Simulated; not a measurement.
CsMo3P: geometry relaxation (part 1 of 2)

The run: geometry relaxation of CsMo3P (5 atoms in the cell). Method and program: DFT PBE, scalar-relativistic, plane waves, PAW, no spin polarisation.

The structure was made by a generator, so it may or may not be a known phase. Figures and captions count atoms from 1; the log counts them from 0 in places.

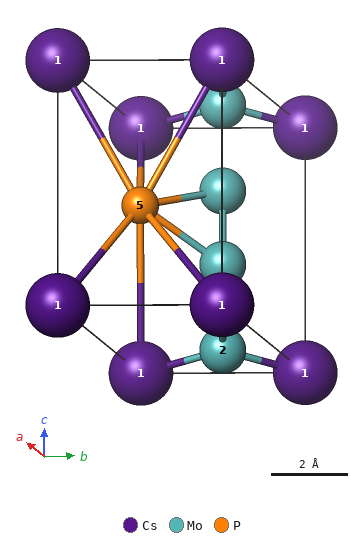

Figure 1. The structure as given in the input (ball-and-stick view of the cell of the calculation, seen at an oblique angle; atoms are numbered from 1 in the order of the input). An atom can appear more than once, as a periodic image.

**Summary**

```json
{"quantity": "outcome", "value": "converged"}
{"quantity": "space group (tolerance 0.01 Å)", "value": "P-6m2 (187)"}
{"quantity": "electrons treated", "value": "56"}
{"quantity": "free energy", "value": "−21284.6841 eV"}
{"quantity": "Fermi energy", "value": "11.520 eV"}
{"quantity": "gap on the k-point mesh", "value": "none (metallic)"}
{"quantity": "pressure", "value": "0.00 GPa"}
{"quantity": "final volume", "value": "119.77 Å³"}
{"quantity": "largest force (length of the vector) at the end", "value": "under 0.001 eV/Å"}
{"quantity": "final cell", "value": "a = 4.377 Å, b = 4.377 Å, c = 7.220 Å, α = 90.00°, β = 90.00°, γ = 120.00°"}
{"quantity": "hardware", "value": "1 thread of Intel Xeon (Granite Rapids), 12 GiB of memory available, shared host"}
{"quantity": "wall time", "value": "99 s"}
{"quantity": "peak memory", "value": "0.61 GiB"}
```

**The input**
```yaml
crystal:
  lattice:
    - [4.3412827095, 0.0, 0.0]
    - [-2.1706413547, 3.7596611114, 0.0]
    - [0.0, 0.0, 7.3784439481]
  atoms:
    - { symbol: Cs, position: [0.0, 0.0, 0.0] }
    - { symbol: Mo, position: [0.3333333333, 0.6666666667, 0.0] }
    - { symbol: Mo, position: [0.3333333333, 0.6666666667, 0.6500817075] }
    - { symbol: Mo, position: [0.3333333333, 0.6666666667, 0.3499182925] }
    - { symbol: P, position: [0.6666666667, 0.3333333333, 0.5] }
basis:
  ecutwfc: 420
kpoints:
  mp_grid: { grid: [12, 12, 6] }
hamiltonian:
  xc: pbe
scf:
  occupations: { method: gaussian, width: 0.1 }
output:
  forces: true
  stress: true
  eigenvalues: true
  write_density: true
  write_potential: true
  elf: true
  volumetric_format: npy
relax:
  adjacent_minimum: "off"
  f_tol: 0.01
  max_steps: 80
  cell: { stress_tol: 0.05 }
```

Launch command:
```bash
dft run input.yaml --threads 1 --pin off --max-ram 2560MiB --backend cpu --events-out ev --progress --plain --runs-dir out
```

**The program's output**
```
Engine: dft, x86_64-unknown-linux-gnu
Pseudopotentials: kind: paw
Pseudopotential: Cs, paw, valence charge 9, recommended cutoff 420 eV (normal), Cs.paw
Pseudopotential: Mo, paw, valence charge 14, recommended cutoff 420 eV (normal), Mo.paw
Pseudopotential: P, paw, valence charge 5, recommended cutoff 420 eV (normal), P.paw
Functional definition: PBE
  parameter kappa = 0.804
  parameter beta = 0.06672455060314922
  exchange = pbe_x(kappa = kappa, mu = beta*pi^2/3)
  correlation = pbe_c(beta = beta)
Crystal: 5 atoms, lattice volume = 120.429 Å³
Basis set: ecut = 420 eV, 2371 PW (Γ), exchange–correlation on 60×60×100 points (8 copies of the dense FFT grid, shifted against one another)
Bands: 34, of which v1, the nominal top of the filled ones, is band 28 counted from 1 (27 counted from 0)
Symmetry: 12 space group operations
Space group: P-6m2 (ITA 187), of the structure as read, at distance tolerance 4.9e-5 Å
k-points: 76 of 864 (time reversal used)
Non-local potential: Cs, projectors of the file, l = 0: 3, l = 1: 2, l = 2: 2, l = 3: 2
Non-local potential: Mo, projectors of the file, l = 0: 3, l = 1: 2, l = 2: 2, l = 3: 1
Non-local potential: P, projectors of the file, l = 0: 2, l = 1: 2, l = 2: 2
PAW form: soft (Blöchl's): semilocal exchange-correlation on the pseudo side does not see the compensation charge
PAW one-centre angular grid: Cs, 194 points (default); XC on 64 Gauss nodes
PAW one-centre angular grid: Mo, 590 points (default); XC on 64 Gauss nodes
PAW one-centre angular grid: P, 110 points (default); XC on 64 Gauss nodes
Initial density: superposition of atomic densities (neutral atoms: chi_scale 0, normalization atom), corrected by the library's trained network
Initial wavefunctions: pseudopotential atomic-orbital guess
Functional: x = pbe(κ = 0.804, μ = 0.2195149727645171), c = pbe(β = 0.06672455060314922)
SCF iter   1: F=—  HF=-21285.635487 eV  |F-HF|=—  |Δ(HF+E_count)|=         —  Δρ=5.67e-2  dr2=1.61e1  ethr=1.77e-3  ⟨swp⟩=7.3  Hψ=11321  notcnv=0
preconditioner: auto → Kerker (q_TF=auto, 2.401 Å⁻¹)  [metal: Δε(μ)=0.003 eV  Ē_g=5.480 eV  σ=0.100 eV  W_gap=0.02  n_scr=34 (ndim 8)  ℏωp=18.5 eV  f_vac=0.003  D(μ)=6.71/eV (n_scr^D=66)]
SCF iter   2: F=—  HF=-21284.804053 eV  |F-HF|=—  |Δ(HF+E_count)|=   8.31e-1  Δρ=1.73e-2  dr2=1.53e0  ethr=1.77e-3  ⟨swp⟩=2.3  Hψ=4136  notcnv=0  defer=56
SCF iter   3: F=—  HF=-21284.673392 eV  |F-HF|=—  |Δ(HF+E_count)|=   1.31e-1  Δρ=5.99e-3  dr2=1.33e-1  ethr=1.77e-3  ⟨swp⟩=2.0  Hψ=3132  notcnv=0  defer=56
SCF iter   4: F=—  HF=-21284.652364 eV  |F-HF|=—  |Δ(HF+E_count)|=   2.10e-2  Δρ=2.02e-3  dr2=1.14e-2  ethr=2.37e-4  ⟨swp⟩=2.2  Hψ=4061  notcnv=0  defer=55
SCF iter   5: F=—  HF=-21284.652064 eV  |F-HF|=—  |Δ(HF+E_count)|=   3.00e-4  Δρ=8.72e-4  dr2=2.26e-3  ethr=2.04e-5  ⟨swp⟩=2.6  Hψ=3961  notcnv=0  defer=44
SCF iter   6: F=—  HF=-21284.652189 eV  |F-HF|=—  |Δ(HF+E_count)|=   1.26e-4  Δρ=2.64e-4  dr2=1.87e-4  ethr=4.04e-6  ⟨swp⟩=2.0  Hψ=3623  notcnv=0  defer=44
SCF iter   7: F=—  HF=-21284.652231 eV  |F-HF|=—  |Δ(HF+E_count)|=   4.19e-5  Δρ=7.21e-5  dr2=1.41e-5  ethr=3.34e-7  ⟨swp⟩=2.0  Hψ=3707  notcnv=0  defer=44
SCF iter   8: F=—  HF=-21284.652217 eV  |F-HF|=—  |Δ(HF+E_count)|=   1.42e-5  Δρ=2.04e-5  dr2=1.47e-6  ethr=2.51e-8  ⟨swp⟩=2.0  Hψ=3656  notcnv=0  defer=43
SCF iter   9: F=-21284.652217 eV  HF=-21284.652217 eV  |F-HF|=1.06e-8  |Δ(HF+E_count)|=   2.11e-7  Δρ=5.92e-6  dr2=8.27e-8  ethr=1.79e-10  ⟨swp⟩=13.5  Hψ=20336  notcnv=0
SCF 1 converged in 9 iterations: F = -21284.652217 eV  dr2 = 8.27e-8
  greatest PAW one-centre occupation: 0.998 electrons in one spin orbital (limit 2), on the Mo atom at site 1 (counted from 0), in its partial waves of l = 0
relax step   1: F+E_penalty+E_count = -21284.65221739 eV  Δ(F+E_penalty+E_count) = +0.000e0 eV  max|allowed force component| = 4.635e-2 eV/Å  Δτ_max = 0.0000 Å  P = -0.997 GPa  Ω = 120.429 Å³  (9 SCF iters, dr2 threshold 1.00e-7 eV, accepted)
Crystal: 5 atoms, lattice volume = 118.257 Å³
Basis set: ecut = 420 eV, 2311 PW (Γ), exchange–correlation on 60×60×100 points (8 copies of the dense FFT grid, shifted against one another)
Initial density: handed on by an earlier stage of this run
Initial wavefunctions: those handed on with the density
iter 1 solved again at ethr=1.72e-5 eV; its pass at ethr=3.10e-3 eV (dr2=9.65e-3 eV) is discarded
SCF iter   1: F=—  HF=-21284.680761 eV  |F-HF|=—  |Δ(HF+E_count)|=         —  Δρ=2.47e-3  dr2=9.84e-3  ethr=1.72e-5  ⟨swp⟩=1.7  Hψ=15465  notcnv=0
preconditioner: auto → Kerker (q_TF=auto, 2.409 Å⁻¹)  [metal: Δε(μ)=0.007 eV  Ē_g=5.420 eV  σ=0.100 eV  W_gap=0.04  n_scr=22 (ndim 8)  ℏωp=18.7 eV  f_vac=0.000  D(μ)=6.85/eV (n_scr^D=66)]
SCF iter   2: F=—  HF=-21284.679335 eV  |F-HF|=—  |Δ(HF+E_count)|=   1.43e-3  Δρ=1.40e-3  dr2=3.28e-3  ethr=1.72e-5  ⟨swp⟩=1.1  Hψ=2591  notcnv=0
SCF iter   3: F=—  HF=-21284.678620 eV  |F-HF|=—  |Δ(HF+E_count)|=   7.15e-4  Δρ=2.17e-4  dr2=9.37e-5  ethr=5.86e-6  ⟨swp⟩=2.0  Hψ=3485  notcnv=0
SCF iter   4: F=—  HF=-21284.678594 eV  |F-HF|=—  |Δ(HF+E_count)|=   2.54e-5  Δρ=7.39e-5  dr2=1.66e-5  ethr=1.67e-7  ⟨swp⟩=2.1  Hψ=4146  notcnv=0
SCF iter   5: F=—  HF=-21284.678594 eV  |F-HF|=—  |Δ(HF+E_count)|=   1.98e-7  Δρ=3.14e-5  dr2=2.12e-6  ethr=2.97e-8  ⟨swp⟩=1.5  Hψ=2664  notcnv=0
SCF iter   6: F=-21284.678594 eV  HF=-21284.678594 eV  |F-HF|=1.03e-8  |Δ(HF+E_count)|=   2.15e-7  Δρ=1.00e-5  dr2=2.63e-7  ethr=8.93e-10  ⟨swp⟩=11.8  Hψ=19293  notcnv=0
SCF 2 converged in 6 iterations: F = -21284.678594 eV  dr2 = 2.63e-7
relax step   2: F+E_penalty+E_count = -21284.67859442 eV  Δ(F+E_penalty+E_count) = -2.638e-2 eV  max|allowed force component| = 1.841e-1 eV/Å  Δτ_max = 0.0170 Å  P = +1.092 GPa  Ω = 118.257 Å³  energy of the carried Pulay correction = +2.408e-4 eV  (6 SCF iters, dr2 threshold 5.00e-7 eV, accepted)
Crystal: 5 atoms, lattice volume = 119.909 Å³
Basis set: ecut = 420 eV, 2335 PW (Γ), exchange–correlation on 60×60×100 points (8 copies of the dense FFT grid, shifted against one another)
iter 1 solved again at ethr=2.29e-4 eV; its pass at ethr=3.10e-3 eV (dr2=1.28e-1 eV) is discarded
SCF iter   1: F=—  HF=-21284.690140 eV  |F-HF|=—  |Δ(HF+E_count)|=         —  Δρ=5.04e-3  dr2=1.28e-1  ethr=2.29e-4  ⟨swp⟩=1.1  Hψ=13730  notcnv=0
preconditioner: auto → Kerker (q_TF=auto, 2.403 Å⁻¹)  [metal: Δε(μ)=0.003 eV  Ē_g=5.372 eV  σ=0.100 eV  W_gap=0.02  n_scr=34 (ndim 8)  ℏωp=18.6 eV  f_vac=0.000  D(μ)=6.87/eV (n_scr^D=66)]
SCF iter   2: F=—  HF=-21284.684945 eV  |F-HF|=—  |Δ(HF+E_count)|=   5.20e-3  Δρ=1.71e-3  dr2=1.61e-2  ethr=2.28e-4  ⟨swp⟩=1.1  Hψ=2589  notcnv=0
SCF iter   3: F=—  HF=-21284.684060 eV  |F-HF|=—  |Δ(HF+E_count)|=   8.85e-4  Δρ=4.63e-4  dr2=8.85e-4  ethr=2.87e-5  ⟨swp⟩=1.3  Hψ=2610  notcnv=0
SCF iter   4: F=—  HF=-21284.683967 eV  |F-HF|=—  |Δ(HF+E_count)|=   9.26e-5  Δρ=8.65e-5  dr2=1.27e-5  ethr=1.58e-6  ⟨swp⟩=2.0  Hψ=3787  notcnv=0
SCF iter   5: F=—  HF=-21284.683958 eV  |F-HF|=—  |Δ(HF+E_count)|=   9.00e-6  Δρ=3.01e-5  dr2=3.13e-6  ethr=2.27e-8  ⟨swp⟩=2.4  Hψ=3644  notcnv=0
SCF iter   6: F=-21284.683958 eV  HF=-21284.683958 eV  |F-HF|=1.49e-8  |Δ(HF+E_count)|=   1.04e-7  Δρ=1.23e-5  dr2=2.88e-7  ethr=8.93e-10  ⟨swp⟩=9.7  Hψ=19205  notcnv=0
SCF 3 converged in 6 iterations: F = -21284.683958 eV  dr2 = 2.88e-7
relax step   3: F+E_penalty+E_count = -21284.68395813 eV  Δ(F+E_penalty+E_count) = -5.364e-3 eV  max|allowed force component| = 7.031e-2 eV/Å  Δτ_max = 0.0026 Å  P = -0.026 GPa  Ω = 119.909 Å³  energy of the carried Pulay correction = +5.721e-5 eV  (6 SCF iters, dr2 threshold 5.00e-7 eV, accepted)
Crystal: 5 atoms, lattice volume = 119.794 Å³
iter 1 solved again at ethr=5.98e-7 eV; its pass at ethr=3.10e-3 eV (dr2=3.35e-4 eV) is discarded
SCF iter   1: F=—  HF=-21284.684178 eV  |F-HF|=—  |Δ(HF+E_count)|=         —  Δρ=3.06e-4  dr2=3.41e-4  ethr=5.98e-7  ⟨swp⟩=2.0  Hψ=11238  notcnv=0
preconditioner: auto → Kerker (q_TF=auto, 2.404 Å⁻¹)  [metal: Δε(μ)=0.002 eV  Ē_g=5.380 eV  σ=0.100 eV  W_gap=0.01  n_scr=34 (ndim 8)  ℏωp=18.6 eV  f_vac=0.000  D(μ)=7.06/eV (n_scr^D=66)]
SCF iter   2: F=—  HF=-21284.684164 eV  |F-HF|=—  |Δ(HF+E_count)|=   1.42e-5  Δρ=1.48e-4  dr2=6.50e-5  ethr=5.98e-7  ⟨swp⟩=1.0  Hψ=2584  notcnv=0
SCF iter   3: F=—  HF=-21284.684150 eV  |F-HF|=—  |Δ(HF+E_count)|=   1.32e-5  Δρ=3.30e-5  dr2=3.05e-6  ethr=1.16e-7  ⟨swp⟩=1.6  Hψ=2675  notcnv=0
iter 4 did not close the SCF: its close was put off for the readings that it lacked (scf_convergence_deferred on its scf_iter line)
SCF iter   4: F=-21284.684150 eV  HF=-21284.684150 eV  |F-HF|=5.25e-8  |Δ(HF+E_count)|=   2.25e-7  Δρ=6.74e-6  dr2=1.27e-7  ethr=5.44e-9  ⟨swp⟩=2.0  Hψ=3053  notcnv=0
iter 5 did not close the SCF: its close was put off for the readings that it lacked (scf_convergence_deferred on its scf_iter line)
SCF iter   5: F=-21284.684150 eV  HF=-21284.684150 eV  |F-HF|=6.16e-9  |Δ(HF+E_count)|=   1.21e-9  Δρ=2.34e-6  dr2=1.96e-8  ethr=2.26e-10  ⟨swp⟩=2.3  Hψ=3469  notcnv=0
SCF iter   6: F=-21284.684150 eV  HF=-21284.684150 eV  |F-HF|=9.79e-10  |Δ(HF+E_count)|=  2.15e-10  Δρ=7.74e-7  dr2=2.46e-9  ethr=3.51e-11  ⟨swp⟩=7.1  Hψ=16479  notcnv=0
SCF 4 converged in 6 iterations: F = -21284.684150 eV  dr2 = 2.46e-9
relax step   4: F+E_penalty+E_count = -21284.68415014 eV  Δ(F+E_penalty+E_count) = -1.920e-4 eV  max|allowed force component| = 2.213e-2 eV/Å  Δτ_max = 0.0017 Å  P = +0.004 GPa  Ω = 119.794 Å³  energy of the carried Pulay correction = +6.995e-5 eV  (6 SCF iters, dr2 threshold 3.09e-7 eV, accepted)
Crystal: 5 atoms, lattice volume = 119.768 Å³
iter 1 solved again at ethr=2.77e-8 eV; its pass at ethr=3.10e-3 eV (dr2=1.55e-5 eV) is discarded
SCF iter   1: F=—  HF=-21284.684181 eV  |F-HF|=—  |Δ(HF+E_count)|=         —  Δρ=8.59e-5  dr2=1.65e-5  ethr=2.77e-8  ⟨swp⟩=2.2  Hψ=12102  notcnv=0
preconditioner: auto → Kerker (q_TF=auto, 2.404 Å⁻¹)  [metal: Δε(μ)=0.003 eV  Ē_g=5.380 eV  σ=0.100 eV  W_gap=0.01  n_scr=22 (ndim 8)  ℏωp=18.6 eV  f_vac=0.000  D(μ)=7.05/eV (n_scr^D=66)]
SCF iter   2: F=—  HF=-21284.684171 eV  |F-HF|=—  |Δ(HF+E_count)|=   1.08e-5  Δρ=4.59e-5  dr2=4.17e-6  ethr=2.77e-8  ⟨swp⟩=1.0  Hψ=2584  notcnv=0
SCF iter   3: F=—  HF=-21284.684170 eV  |F-HF|=—  |Δ(HF+E_count)|=   4.81e-7  Δρ=8.61e-6  dr2=1.67e-7  ethr=7.45e-9  ⟨swp⟩=2.0  Hψ=2790  notcnv=0
iter 4 did not close the SCF: its close was put off for the readings that it lacked (scf_convergence_deferred on its scf_iter line)
SCF iter   4: F=-21284.684170 eV  HF=-21284.684170 eV  |F-HF|=1.16e-8  |Δ(HF+E_count)|=   3.22e-8  Δρ=2.42e-6  dr2=2.03e-8  ethr=2.99e-10  ⟨swp⟩=2.0  Hψ=3128  notcnv=0
iter 5 did not close the SCF: its close was put off for the readings that it lacked (scf_convergence_deferred on its scf_iter line)
SCF iter   5: F=-21284.684170 eV  HF=-21284.684170 eV  |F-HF|=1.16e-9  |Δ(HF+E_count)|=   2.64e-9  Δρ=1.07e-6  dr2=2.97e-9  ethr=3.63e-11  ⟨swp⟩=2.4  Hψ=3962  notcnv=0
SCF iter   6: F=-21284.684170 eV  HF=-21284.684170 eV  |F-HF|=1.56e-10  |Δ(HF+E_count)|=  1.82e-10  Δρ=3.21e-7  dr2=4.08e-10  ethr=5.30e-12  ⟨swp⟩=6.2  Hψ=15775  notcnv=0
SCF 5 converged in 6 iterations: F = -21284.684170 eV  dr2 = 4.08e-10
relax step   5: F+E_penalty+E_count = -21284.68417016 eV  Δ(F+E_penalty+E_count) = -2.002e-5 eV  max|allowed force component| = 3.971e-4 eV/Å  Δτ_max = 0.0007 Å  P = +0.001 GPa  Ω = 119.768 Å³  energy of the carried Pulay correction = +7.286e-5 eV  (6 SCF iters, dr2 threshold 3.06e-8 eV, accepted)
Initial wavefunctions: pseudopotential atomic-orbital guess (no wavefunctions were taken with the density)
iter 1 solved again at ethr=2.07e-6 eV; its pass at ethr=3.10e-3 eV (dr2=1.16e-3 eV) is discarded
SCF iter   1: F=—  HF=-21284.684018 eV  |F-HF|=—  |Δ(HF+E_count)|=         —  Δρ=6.24e-5  dr2=2.60e-7  ethr=2.07e-6  ⟨swp⟩=3.1  Hψ=17522  notcnv=0
eigensolver tolerance schedule: the retry pair's looser diagonalisation over-reported the residual by 4473.87 of it (diagonalisation noise at an unbounded share of the residual, at the tolerance the schedule requests for it); recorded, not acted on — ethr = c·dr2/N_el stays at c = 1.0e-1
SCF iter   2: F=—  HF=-21284.684045 eV  |F-HF|=—  |Δ(HF+E_count)|=   2.64e-5  Δρ=3.16e-5  dr2=6.34e-8  ethr=4.64e-10  ⟨swp⟩=3.2  Hψ=5214  notcnv=0
SCF iter   3: F=—  HF=-21284.684056 eV  |F-HF|=—  |Δ(HF+E_count)|=   1.14e-5  Δρ=3.42e-6  dr2=4.73e-9  ethr=1.13e-10  ⟨swp⟩=2.9  Hψ=4683  notcnv=0
SCF iter   4: F=—  HF=-21284.684056 eV  |F-HF|=—  |Δ(HF+E_count)|=   9.37e-8  Δρ=5.93e-7  dr2=1.70e-10  ethr=8.44e-12  ⟨swp⟩=1.2  Hψ=2694  notcnv=0
iter 5 did not close the SCF: its close was put off for the readings that it lacked (scf_convergence_deferred on its scf_iter line)
SCF iter   5: F=-21284.684056 eV  HF=-21284.684056 eV  |F-HF|=2.18e-11  |Δ(HF+E_count)|=  6.77e-10  Δρ=1.50e-7  dr2=3.11e-11  ethr=1.00e-12  ⟨swp⟩=1.6  Hψ=2737  notcnv=0
SCF iter   6: F=-21284.684056 eV  HF=-21284.684056 eV  |F-HF|=7.28e-12  |Δ(HF+E_count)|=  3.64e-11  Δρ=4.23e-8  dr2=5.12e-12  ethr=1.00e-12  ⟨swp⟩=6.6  Hψ=13364  notcnv=0
SCF 6 converged in 6 iterations: F = -21284.684056 eV  dr2 = 5.12e-12
relax step   6: F+E_penalty+E_count = -21284.68405606 eV  Δ(F+E_penalty+E_count) = +1.141e-4 eV  max|allowed force component| = 2.255e-4 eV/Å  Δτ_max = 0.0000 Å  P = +0.001 GPa  Ω = 119.768 Å³  stress off target by 2.82e-3 GPa  SCF on the basis re-selected at this cell (its energy is not comparable with the rows above)  (6 SCF iters)
```

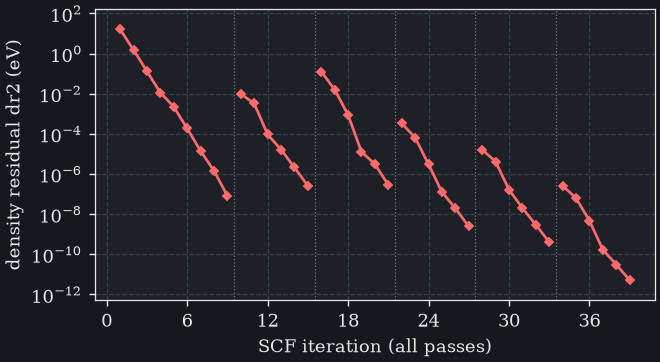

Figure 2. Convergence of the self-consistent field: density residual dr2 against the SCF iteration. The dotted lines part the SCF passes of the relaxation: geometry steps, rejected trials and re-solves on a re-selected basis. The 6 passes take 6 to 9 iterations each, 39 in all.
